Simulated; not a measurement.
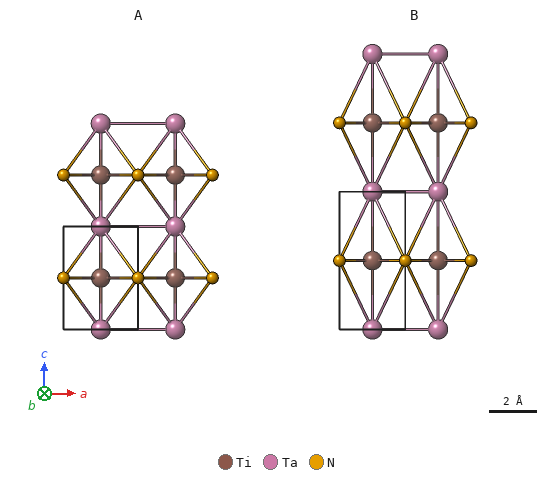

Two geometries of crystalline TaTiN (a generated structure, set up in P4/mmm) (coarse preliminary run), drawn at one scale. One is the start of a relaxation, the other its converged end. The picture is a ball-and-stick view of the cell of the calculation, repeated 2 × 1 × 2 with one cell outlined, seen along the b axis.

The calculation used DFT PBE, scalar-relativistic, plane waves, PAW. (plane-wave cutoff 420 eV; k-point mesh 6 × 6 × 4; occupations gaussian; smearing width 0.1 eV; collinear spin; cell and atoms relaxed; force threshold 0.04 eV/Å; at most 70 steps)

### Which geometry has the lower energy?

Structure B is the relaxed one. The atoms keep their places relative to the cell (all moves are under 0.005 Å). The drawn cell changes as follows: a = b 3.193 → 2.819 Å (−11.7 %), c 4.414 → 5.903 Å (+33.8 %); the volume changes by +4.3 %. Some distances before and after: Ta–Ti 2.207 → 2.952 Å, N–Ta 3.157 → 3.562 Å, Ti–Ti 3.193 → 2.819 Å, Ta–Ta 3.193 → 2.819 Å. The space group stays P4/mmm (No. 123). After 10 accepted moves (12 points after the start) the energy has fallen by 3.261 eV per cell of the calculation. All forces vanish by symmetry, so only the cell relaxes. The pressure goes from 0.35 to 0.09 GPa. The SCF was repeated twice at an unchanged geometry on a basis and grid sized afresh for the cell, which shifted the energy by 0.112 eV per cell of the calculation at most. The program noted that the starting moments weren't kept. Cost: 95 s on 1 thread of AMD EPYC (Zen 3) (shared host), peak memory 0.39 GiB.
